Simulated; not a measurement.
## Molecular dynamics of C$_{2}$H$_{10}$AlNS (part 1 of 4)

System: C$_{2}$H$_{10}$AlNS.
Method: RKS B3LYP-D4/def2-SVP.

It belongs to a series of runs on one base structure; here: dynamics from the highest image of the converged band.

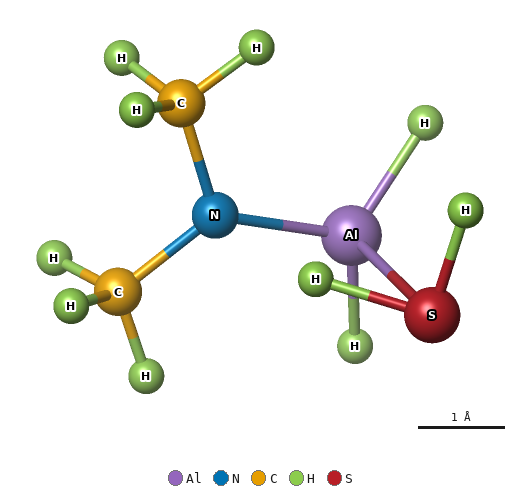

Figure 1. The input geometry (ball-and-stick view, seen at a tilt). Sticks mark near contacts.

## Input file
```yaml
crystal:
  periodic: [false, false, false]
  atoms:
    - { symbol: Al, position_ang: [-1.654136, 0.137745, -0.185902] }
    - { symbol: "N", position_ang: [0.183196, -0.172281, -0.245248] }
    - { symbol: C, position_ang: [0.795148, -1.250653, 0.513948] }
    - { symbol: C, position_ang: [0.986563, 0.223884, -1.390789] }
    - { symbol: H, position_ang: [-2.233261, 0.945321, -1.41858] }
    - { symbol: H, position_ang: [-2.478101, -0.85552, 0.734728] }
    - { symbol: H, position_ang: [-0.024414, 1.27119, 0.87649] }
    - { symbol: S, position_ang: [-1.030806, 2.075983, 1.487077] }
    - { symbol: H, position_ang: [0.171823, -1.521717, 1.381712] }
    - { symbol: H, position_ang: [0.934203, -2.171736, -0.089565] }
    - { symbol: H, position_ang: [1.796443, -0.966158, 0.89521] }
    - { symbol: H, position_ang: [0.504266, 1.048139, -1.940278] }
    - { symbol: H, position_ang: [1.139934, -0.607145, -2.110712] }
    - { symbol: H, position_ang: [1.99416, 0.568954, -1.083955] }
    - { symbol: H, position_ang: [-1.084918, 1.273696, 2.575769] }
basis:
  gaussian: { orbitals: def2-SVP }
hamiltonian:
  xc: b3lyp
  dispersion: d4
md:
  timestep: 0.5
  n_steps: 200
  ensemble: nve
  temperature: 100.0
  initial_velocities: maxwell_boltzmann
  seed: 3594
```

Run as:
```bash
dft run input.yaml --threads 4 --pin off --max-ram 5120MiB --backend cpu --events-out ev --progress --plain --runs-dir out
```

## What the program printed
```
Engine: dft, aarch64-unknown-linux-gnu
Functional definition: B3LYP
  parameter a0 = 0.2
  parameter ax = 0.72
  parameter ac = 0.81
  exchange = (1 - a0 - ax)*slater_x + ax*b88_x + a0*exact_x
  correlation = (1 - ac)*vwn_rpa_c + ac*lyp_c
1385 factors; integrals over basis functions are off by at most 3.9e-4 eV
mean field evaluation 1: about -21144.6688 eV, gradient 5.7e1 eV
mean field evaluation 2: about -21127.2114 eV, gradient 1.0e2 eV
mean field evaluation 4: about -21152.6695 eV, gradient 5.3e0 eV
mean field evaluation 8: about -21152.7527 eV, gradient 4.7e-2 eV
mean field evaluation 16: about -21152.7527 eV, gradient 1.3e-5 eV
mean field -21152.75274949 eV, -777.3493256929 hartree, gradient 1.3e-5 eV, S^2 0.000000; 0 other end points of the search recorded, 0 dependent functions left out
the calculation of the forces begins
reference -21152.75302393 eV, -777.3493357785 hartree; 29, 29 occupied and 99, 99 virtual orbitals, 1385 factors
md step     0: t =     0.00 fs  T =   100.0 K  F+E_penalty+E_count = -21153.30563584 eV  E_kin = 0.168038 eV  conserved = -21153.13759784 eV  (26 SCF iters)
these checks for a lower state are left out or cut short: starts, cluster_reference, orbital_swaps, neighbouring_geometries, increment
1385 factors; integrals over basis functions are off by at most 4.0e-4 eV
mean field -21152.74880735 eV, -777.3491808221 hartree, gradient 1.1e-5 eV, S^2 0.000000; 0 other end points of the search recorded, 0 dependent functions left out
the calculation of the forces begins
reference -21152.74908165 eV, -777.3491909024 hartree; 29, 29 occupied and 99, 99 virtual orbitals, 1385 factors
md step     1: t =     0.50 fs  T =    97.9 K  F+E_penalty+E_count = -21153.30207531 eV  E_kin = 0.164547 eV  conserved = -21153.13752804 eV  (24 SCF iters)
[... from here on the SCF iterations and repeated set-up lines of each step are left out, up to the last step ...]
md step     2: t =     1.00 fs  T =    92.1 K  F+E_penalty+E_count = -21153.29221342 eV  E_kin = 0.154836 eV  conserved = -21153.13737747 eV  (24 SCF iters)
md step     3: t =     1.50 fs  T =    84.0 K  F+E_penalty+E_count = -21153.27836188 eV  E_kin = 0.141170 eV  conserved = -21153.13719141 eV  (24 SCF iters)
md step     4: t =     2.00 fs  T =    75.2 K  F+E_penalty+E_count = -21153.26342168 eV  E_kin = 0.126405 eV  conserved = -21153.13701686 eV  (24 SCF iters)
md step     5: t =     2.50 fs  T =    67.4 K  F+E_penalty+E_count = -21153.25013071 eV  E_kin = 0.113237 eV  conserved = -21153.13689375 eV  (24 SCF iters)
md step     6: t =     3.00 fs  T =    61.6 K  F+E_penalty+E_count = -21153.24042966 eV  E_kin = 0.103583 eV  conserved = -21153.13684630 eV  (24 SCF iters)
md step     7: t =     3.50 fs  T =    58.4 K  F+E_penalty+E_count = -21153.23507197 eV  E_kin = 0.098192 eV  conserved = -21153.13687964 eV  (24 SCF iters)
md step     8: t =     4.00 fs  T =    57.5 K  F+E_penalty+E_count = -21153.23354113 eV  E_kin = 0.096562 eV  conserved = -21153.13697918 eV  (23 SCF iters)
md step     9: t =     4.50 fs  T =    57.8 K  F+E_penalty+E_count = -21153.23428394 eV  E_kin = 0.097170 eV  conserved = -21153.13711390 eV  (24 SCF iters)
md step    10: t =     5.00 fs  T =    58.3 K  F+E_penalty+E_count = -21153.23520745 eV  E_kin = 0.097965 eV  conserved = -21153.13724240 eV  (24 SCF iters)
md step    11: t =     5.50 fs  T =    57.7 K  F+E_penalty+E_count = -21153.23433700 eV  E_kin = 0.097015 eV  conserved = -21153.13732207 eV  (24 SCF iters)
md step    12: t =     6.00 fs  T =    55.4 K  F+E_penalty+E_count = -21153.23048551 eV  E_kin = 0.093165 eV  conserved = -21153.13732092 eV  (24 SCF iters)
md step    13: t =     6.50 fs  T =    51.5 K  F+E_penalty+E_count = -21153.22374274 eV  E_kin = 0.086512 eV  conserved = -21153.13723109 eV  (24 SCF iters)
md step    14: t =     7.00 fs  T =    46.7 K  F+E_penalty+E_count = -21153.21557604 eV  E_kin = 0.078498 eV  conserved = -21153.13707840 eV  (24 SCF iters)
md step    15: t =     7.50 fs  T =    42.5 K  F+E_penalty+E_count = -21153.20840258 eV  E_kin = 0.071482 eV  conserved = -21153.13692089 eV  (24 SCF iters)
md step    16: t =     8.00 fs  T =    40.4 K  F+E_penalty+E_count = -21153.20468381 eV  E_kin = 0.067857 eV  conserved = -21153.13682711 eV  (23 SCF iters)
md step    17: t =     8.50 fs  T =    41.1 K  F+E_penalty+E_count = -21153.20587534 eV  E_kin = 0.069032 eV  conserved = -21153.13684287 eV  (23 SCF iters)
md step    18: t =     9.00 fs  T =    44.5 K  F+E_penalty+E_count = -21153.21173045 eV  E_kin = 0.074764 eV  conserved = -21153.13696612 eV  (23 SCF iters)
md step    19: t =     9.50 fs  T =    49.5 K  F+E_penalty+E_count = -21153.22032986 eV  E_kin = 0.083182 eV  conserved = -21153.13714833 eV  (23 SCF iters)
md step    20: t =    10.00 fs  T =    54.5 K  F+E_penalty+E_count = -21153.22881835 eV  E_kin = 0.091497 eV  conserved = -21153.13732102 eV  (23 SCF iters)
md step    21: t =    10.50 fs  T =    57.7 K  F+E_penalty+E_count = -21153.23445524 eV  E_kin = 0.097027 eV  conserved = -21153.13742827 eV  (27 SCF iters)
md step    22: t =    11.00 fs  T =    58.3 K  F+E_penalty+E_count = -21153.23549017 eV  E_kin = 0.098044 eV  conserved = -21153.13744618 eV  (25 SCF iters)
md step    23: t =    11.50 fs  T =    56.0 K  F+E_penalty+E_count = -21153.23156527 eV  E_kin = 0.094183 eV  conserved = -21153.13738197 eV  (23 SCF iters)
md step    24: t =    12.00 fs  T =    51.4 K  F+E_penalty+E_count = -21153.22362661 eV  E_kin = 0.086363 eV  conserved = -21153.13726364 eV  (23 SCF iters)
md step    25: t =    12.50 fs  T =    45.4 K  F+E_penalty+E_count = -21153.21350011 eV  E_kin = 0.076373 eV  conserved = -21153.13712701 eV  (23 SCF iters)
md step    26: t =    13.00 fs  T =    39.5 K  F+E_penalty+E_count = -21153.20332903 eV  E_kin = 0.066323 eV  conserved = -21153.13700566 eV  (23 SCF iters)
md step    27: t =    13.50 fs  T =    34.6 K  F+E_penalty+E_count = -21153.19503011 eV  E_kin = 0.058104 eV  conserved = -21153.13692645 eV  (23 SCF iters)
md step    28: t =    14.00 fs  T =    31.5 K  F+E_penalty+E_count = -21153.18986165 eV  E_kin = 0.052957 eV  conserved = -21153.13690500 eV  (23 SCF iters)
md step    29: t =    14.50 fs  T =    30.5 K  F+E_penalty+E_count = -21153.18816647 eV  E_kin = 0.051222 eV  conserved = -21153.13694481 eV  (23 SCF iters)
md step    30: t =    15.00 fs  T =    31.1 K  F+E_penalty+E_count = -21153.18932158 eV  E_kin = 0.052286 eV  conserved = -21153.13703510 eV  (23 SCF iters)
md step    31: t =    15.50 fs  T =    32.6 K  F+E_penalty+E_count = -21153.19191874 eV  E_kin = 0.054768 eV  conserved = -21153.13715113 eV  (23 SCF iters)
md step    32: t =    16.00 fs  T =    33.9 K  F+E_penalty+E_count = -21153.19416981 eV  E_kin = 0.056914 eV  conserved = -21153.13725625 eV  (24 SCF iters)
md step    33: t =    16.50 fs  T =    34.0 K  F+E_penalty+E_count = -21153.19448520 eV  E_kin = 0.057174 eV  conserved = -21153.13731073 eV  (24 SCF iters)
md step    34: t =    17.00 fs  T =    32.6 K  F+E_penalty+E_count = -21153.19208736 eV  E_kin = 0.054801 eV  conserved = -21153.13728603 eV  (24 SCF iters)
md step    35: t =    17.50 fs  T =    29.9 K  F+E_penalty+E_count = -21153.18743620 eV  E_kin = 0.050256 eV  conserved = -21153.13718053 eV  (24 SCF iters)
md step    36: t =    18.00 fs  T =    26.9 K  F+E_penalty+E_count = -21153.18222269 eV  E_kin = 0.045192 eV  conserved = -21153.13703025 eV  (24 SCF iters)
md step    37: t =    18.50 fs  T =    24.9 K  F+E_penalty+E_count = -21153.17880099 eV  E_kin = 0.041903 eV  conserved = -21153.13689790 eV  (23 SCF iters)
md step    38: t =    19.00 fs  T =    25.2 K  F+E_penalty+E_count = -21153.17922000 eV  E_kin = 0.042375 eV  conserved = -21153.13684460 eV  (23 SCF iters)
md step    39: t =    19.50 fs  T =    28.2 K  F+E_penalty+E_count = -21153.18429595 eV  E_kin = 0.047400 eV  conserved = -21153.13689585 eV  (23 SCF iters)
md step    40: t =    20.00 fs  T =    33.4 K  F+E_penalty+E_count = -21153.19322765 eV  E_kin = 0.056201 eV  conserved = -21153.13702707 eV  (24 SCF iters)
md step    41: t =    20.50 fs  T =    39.7 K  F+E_penalty+E_count = -21153.20396423 eV  E_kin = 0.066784 eV  conserved = -21153.13717983 eV  (22 SCF iters)
md step    42: t =    21.00 fs  T =    45.7 K  F+E_penalty+E_count = -21153.21409109 eV  E_kin = 0.076796 eV  conserved = -21153.13729474 eV  (23 SCF iters)
md step    43: t =    21.50 fs  T =    50.2 K  F+E_penalty+E_count = -21153.22174514 eV  E_kin = 0.084407 eV  conserved = -21153.13733849 eV  (24 SCF iters)
md step    44: t =    22.00 fs  T =    52.9 K  F+E_penalty+E_count = -21153.22615146 eV  E_kin = 0.088841 eV  conserved = -21153.13731049 eV  (23 SCF iters)
md step    45: t =    22.50 fs  T =    53.8 K  F+E_penalty+E_count = -21153.22765872 eV  E_kin = 0.090424 eV  conserved = -21153.13723441 eV  (28 SCF iters)
md step    46: t =    23.00 fs  T =    53.7 K  F+E_penalty+E_count = -21153.22739341 eV  E_kin = 0.090250 eV  conserved = -21153.13714328 eV  (24 SCF iters)
md step    47: t =    23.50 fs  T =    53.4 K  F+E_penalty+E_count = -21153.22675112 eV  E_kin = 0.089684 eV  conserved = -21153.13706746 eV  (23 SCF iters)
md step    48: t =    24.00 fs  T =    53.5 K  F+E_penalty+E_count = -21153.22691447 eV  E_kin = 0.089887 eV  conserved = -21153.13702769 eV  (24 SCF iters)
md step    49: t =    24.50 fs  T =    54.4 K  F+E_penalty+E_count = -21153.22851378 eV  E_kin = 0.091481 eV  conserved = -21153.13703268 eV  (22 SCF iters)
md step    50: t =    25.00 fs  T =    56.2 K  F+E_penalty+E_count = -21153.23147922 eV  E_kin = 0.094400 eV  conserved = -21153.13707934 eV  (23 SCF iters)
md step    51: t =    25.50 fs  T =    58.3 K  F+E_penalty+E_count = -21153.23508632 eV  E_kin = 0.097932 eV  conserved = -21153.13715409 eV  (23 SCF iters)
md step    52: t =    26.00 fs  T =    60.1 K  F+E_penalty+E_count = -21153.23817088 eV  E_kin = 0.100934 eV  conserved = -21153.13723641 eV  (23 SCF iters)
md step    53: t =    26.50 fs  T =    60.8 K  F+E_penalty+E_count = -21153.23946629 eV  E_kin = 0.102166 eV  conserved = -21153.13730014 eV  (24 SCF iters)
md step    54: t =    27.00 fs  T =    59.9 K  F+E_penalty+E_count = -21153.23801407 eV  E_kin = 0.100694 eV  conserved = -21153.13732038 eV  (25 SCF iters)
md step    55: t =    27.50 fs  T =    57.3 K  F+E_penalty+E_count = -21153.23356067 eV  E_kin = 0.096281 eV  conserved = -21153.13727928 eV  (24 SCF iters)
md step    56: t =    28.00 fs  T =    53.4 K  F+E_penalty+E_count = -21153.22682795 eV  E_kin = 0.089653 eV  conserved = -21153.13717527 eV  (24 SCF iters)
md step    57: t =    28.50 fs  T =    49.1 K  F+E_penalty+E_count = -21153.21950927 eV  E_kin = 0.082477 eV  conserved = -21153.13703259 eV  (24 SCF iters)
md step    58: t =    29.00 fs  T =    45.8 K  F+E_penalty+E_count = -21153.21386974 eV  E_kin = 0.076970 eV  conserved = -21153.13689984 eV  (23 SCF iters)
md step    59: t =    29.50 fs  T =    44.7 K  F+E_penalty+E_count = -21153.21198531 eV  E_kin = 0.075152 eV  conserved = -21153.13683297 eV  (24 SCF iters)
md step    60: t =    30.00 fs  T =    46.4 K  F+E_penalty+E_count = -21153.21488794 eV  E_kin = 0.078021 eV  conserved = -21153.13686659 eV  (23 SCF iters)
md step    61: t =    30.50 fs  T =    50.6 K  F+E_penalty+E_count = -21153.22204172 eV  E_kin = 0.085048 eV  conserved = -21153.13699339 eV  (24 SCF iters)
md step    62: t =    31.00 fs  T =    56.1 K  F+E_penalty+E_count = -21153.23146407 eV  E_kin = 0.094299 eV  conserved = -21153.13716471 eV  (23 SCF iters)
md step    63: t =    31.50 fs  T =    61.4 K  F+E_penalty+E_count = -21153.24046580 eV  E_kin = 0.103149 eV  conserved = -21153.13731644 eV  (24 SCF iters)
md step    64: t =    32.00 fs  T =    65.0 K  F+E_penalty+E_count = -21153.24663537 eV  E_kin = 0.109236 eV  conserved = -21153.13739929 eV  (25 SCF iters)
md step    65: t =    32.50 fs  T =    66.2 K  F+E_penalty+E_count = -21153.24861201 eV  E_kin = 0.111216 eV  conserved = -21153.13739562 eV  (24 SCF iters)
md step    66: t =    33.00 fs  T =    64.9 K  F+E_penalty+E_count = -21153.24637901 eV  E_kin = 0.109060 eV  conserved = -21153.13731933 eV  (24 SCF iters)
md step    67: t =    33.50 fs  T =    61.8 K  F+E_penalty+E_count = -21153.24107304 eV  E_kin = 0.103870 eV  conserved = -21153.13720279 eV  (24 SCF iters)
md step    68: t =    34.00 fs  T =    58.0 K  F+E_penalty+E_count = -21153.23448700 eV  E_kin = 0.097403 eV  conserved = -21153.13708368 eV  (24 SCF iters)
md step    69: t =    34.50 fs  T =    54.4 K  F+E_penalty+E_count = -21153.22847594 eV  E_kin = 0.091481 eV  conserved = -21153.13699477 eV  (28 SCF iters)
md step    70: t =    35.00 fs  T =    52.1 K  F+E_penalty+E_count = -21153.22443323 eV  E_kin = 0.087476 eV  conserved = -21153.13695769 eV  (23 SCF iters)
md step    71: t =    35.50 fs  T =    51.2 K  F+E_penalty+E_count = -21153.22293961 eV  E_kin = 0.085959 eV  conserved = -21153.13698037 eV  (24 SCF iters)
md step    72: t =    36.00 fs  T =    51.5 K  F+E_penalty+E_count = -21153.22363445 eV  E_kin = 0.086578 eV  conserved = -21153.13705624 eV  (23 SCF iters)
md step    73: t =    36.50 fs  T =    52.5 K  F+E_penalty+E_count = -21153.22532308 eV  E_kin = 0.088158 eV  conserved = -21153.13716479 eV  (24 SCF iters)
md step    74: t =    37.00 fs  T =    53.0 K  F+E_penalty+E_count = -21153.22630674 eV  E_kin = 0.089031 eV  conserved = -21153.13727527 eV  (24 SCF iters)
md step    75: t =    37.50 fs  T =    52.1 K  F+E_penalty+E_count = -21153.22488464 eV  E_kin = 0.087534 eV  conserved = -21153.13735033 eV  (24 SCF iters)
md step    76: t =    38.00 fs  T =    49.1 K  F+E_penalty+E_count = -21153.21994402 eV  E_kin = 0.082588 eV  conserved = -21153.13735578 eV  (24 SCF iters)
md step    77: t =    38.50 fs  T =    44.2 K  F+E_penalty+E_count = -21153.21148696 eV  E_kin = 0.074213 eV  conserved = -21153.13727348 eV  (24 SCF iters)
md step    78: t =    39.00 fs  T =    38.0 K  F+E_penalty+E_count = -21153.20088935 eV  E_kin = 0.063775 eV  conserved = -21153.13711485 eV  (24 SCF iters)
md step    79: t =    39.50 fs  T =    32.0 K  F+E_penalty+E_count = -21153.19068953 eV  E_kin = 0.053762 eV  conserved = -21153.13692773 eV  (23 SCF iters)
md step    80: t =    40.00 fs  T =    28.0 K  F+E_penalty+E_count = -21153.18383001 eV  E_kin = 0.047047 eV  conserved = -21153.13678350 eV  (24 SCF iters)
md step    81: t =    40.50 fs  T =    27.3 K  F+E_penalty+E_count = -21153.18255553 eV  E_kin = 0.045809 eV  conserved = -21153.13674608 eV  (23 SCF iters)
md step    82: t =    41.00 fs  T =    30.1 K  F+E_penalty+E_count = -21153.18744165 eV  E_kin = 0.050604 eV  conserved = -21153.13683731 eV  (23 SCF iters)
md step    83: t =    41.50 fs  T =    35.7 K  F+E_penalty+E_count = -21153.19706746 eV  E_kin = 0.060045 eV  conserved = -21153.13702293 eV  (23 SCF iters)
md step    84: t =    42.00 fs  T =    42.4 K  F+E_penalty+E_count = -21153.20853536 eV  E_kin = 0.071304 eV  conserved = -21153.13723092 eV  (24 SCF iters)
md step    85: t =    42.50 fs  T =    48.3 K  F+E_penalty+E_count = -21153.21856946 eV  E_kin = 0.081182 eV  conserved = -21153.13738786 eV  (24 SCF iters)
md step    86: t =    43.00 fs  T =    51.9 K  F+E_penalty+E_count = -21153.22464839 eV  E_kin = 0.087198 eV  conserved = -21153.13745071 eV  (24 SCF iters)
md step    87: t =    43.50 fs  T =    52.5 K  F+E_penalty+E_count = -21153.22570126 eV  E_kin = 0.088287 eV  conserved = -21153.13741475 eV  (24 SCF iters)
md step    88: t =    44.00 fs  T =    50.5 K  F+E_penalty+E_count = -21153.22220830 eV  E_kin = 0.084902 eV  conserved = -21153.13730596 eV  (24 SCF iters)
md step    89: t =    44.50 fs  T =    46.8 K  F+E_penalty+E_count = -21153.21581715 eV  E_kin = 0.078652 eV  conserved = -21153.13716484 eV  (24 SCF iters)
md step    90: t =    45.00 fs  T =    42.7 K  F+E_penalty+E_count = -21153.20871481 eV  E_kin = 0.071682 eV  conserved = -21153.13703235 eV  (24 SCF iters)
md step    91: t =    45.50 fs  T =    39.3 K  F+E_penalty+E_count = -21153.20297829 eV  E_kin = 0.066038 eV  conserved = -21153.13694060 eV  (24 SCF iters)
md step    92: t =    46.00 fs  T =    37.6 K  F+E_penalty+E_count = -21153.20005605 eV  E_kin = 0.063148 eV  conserved = -21153.13690846 eV  (24 SCF iters)
md step    93: t =    46.50 fs  T =    37.8 K  F+E_penalty+E_count = -21153.20045951 eV  E_kin = 0.063519 eV  conserved = -21153.13694008 eV  (27 SCF iters)
md step    94: t =    47.00 fs  T =    39.7 K  F+E_penalty+E_count = -21153.20369384 eV  E_kin = 0.066669 eV  conserved = -21153.13702514 eV  (24 SCF iters)
md step    95: t =    47.50 fs  T =    42.4 K  F+E_penalty+E_count = -21153.20842554 eV  E_kin = 0.071285 eV  conserved = -21153.13714058 eV  (24 SCF iters)
md step    96: t =    48.00 fs  T =    45.0 K  F+E_penalty+E_count = -21153.21285862 eV  E_kin = 0.075605 eV  conserved = -21153.13725319 eV  (24 SCF iters)
md step    97: t =    48.50 fs  T =    46.4 K  F+E_penalty+E_count = -21153.21526476 eV  E_kin = 0.077939 eV  conserved = -21153.13732604 eV  (24 SCF iters)
md step    98: t =    49.00 fs  T =    46.0 K  F+E_penalty+E_count = -21153.21456446 eV  E_kin = 0.077236 eV  conserved = -21153.13732835 eV  (24 SCF iters)
md step    99: t =    49.50 fs  T =    43.8 K  F+E_penalty+E_count = -21153.21079837 eV  E_kin = 0.073550 eV  conserved = -21153.13724867 eV  (24 SCF iters)
md step   100: t =    50.00 fs  T =    40.6 K  F+E_penalty+E_count = -21153.20528398 eV  E_kin = 0.068178 eV  conserved = -21153.13710592 eV  (24 SCF iters)
md step   101: t =    50.50 fs  T =    37.7 K  F+E_penalty+E_count = -21153.20029424 eV  E_kin = 0.063344 eV  conserved = -21153.13695054 eV  (23 SCF iters)
md step   102: t =    51.00 fs  T =    36.6 K  F+E_penalty+E_count = -21153.19826780 eV  E_kin = 0.061421 eV  conserved = -21153.13684633 eV  (23 SCF iters)
md step   103: t =    51.50 fs  T =    38.1 K  F+E_penalty+E_count = -21153.20083235 eV  E_kin = 0.063993 eV  conserved = -21153.13683905 eV  (23 SCF iters)
md step   104: t =    52.00 fs  T =    42.4 K  F+E_penalty+E_count = -21153.20810456 eV  E_kin = 0.071172 eV  conserved = -21153.13693263 eV  (24 SCF iters)
md step   105: t =    52.50 fs  T =    48.5 K  F+E_penalty+E_count = -21153.21863063 eV  E_kin = 0.081543 eV  conserved = -21153.13708743 eV  (24 SCF iters)
```

Cost: the B3LYP-D4/def2-SVP dynamics run behind this (15 atoms in its input) took 12 min (wall time) on 4 threads of Arm Neoverse N1, with a peak memory of 0.33 GiB. The host was shared with other jobs. The program was a development build.
